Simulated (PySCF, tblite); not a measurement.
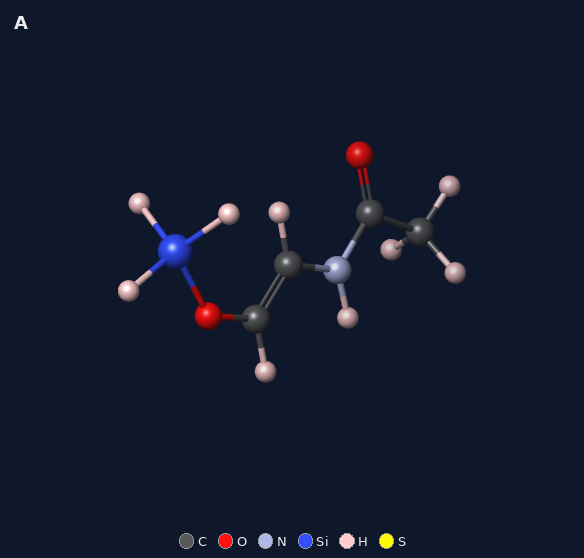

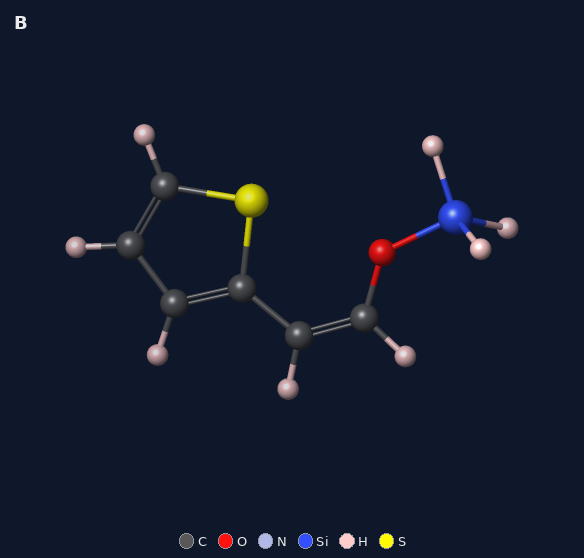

Two related species, optimised with GFN2-xTB; properties computed with PySCF 2.14.0. Both: charge 0, singlet.

### What are A and B?

A is C4H9NO2Si (CC(=O)N/C=C/O[SiH3]), B is C6H8OSSi ([SiH3]O/C=C\c1cccs1).

Compare them. With PBE0/pcSseg-1: dipole moment (D), HOMO–LUMO gap (eV), HOMO energy (Kohn–Sham orbital) (eV), shielding of Si (ppm), Hirshfeld charge of Si (e), IAO charge of Si (e). With GFN2-xTB: mean Si–H length (Å), mean Si–O length (Å).

```csv
quantity,A,B
dipole moment (D),3.06,1.54
HOMO–LUMO gap (eV),6.19,5.01
HOMO energy (Kohn–Sham orbital) (eV),−6.12,−5.81
shielding of Si (ppm),390.6,387.1
Hirshfeld charge of Si (e),0.39,0.40
IAO charge of Si (e),0.86,0.88
mean Si–H length (Å),1.460,1.460
mean Si–O length (Å),1.631,1.630
```

Each is one conformer, and GFN2-xTB frequency runs at these geometries show minima.

The geometry is semi-empirical. Around Si such bond lengths and angles can be off by a tenth of an ångström or more and by several degrees, and values that hang on the shape move with them.

Wall-clock times with 17 atoms in the input: PBE0/pcSseg-1 NMR shielding in PySCF (2 runs), 53 to 85 s each. They ran on one thread of Arm Neoverse N1. The hosts were shared with other jobs, which can slow a run.
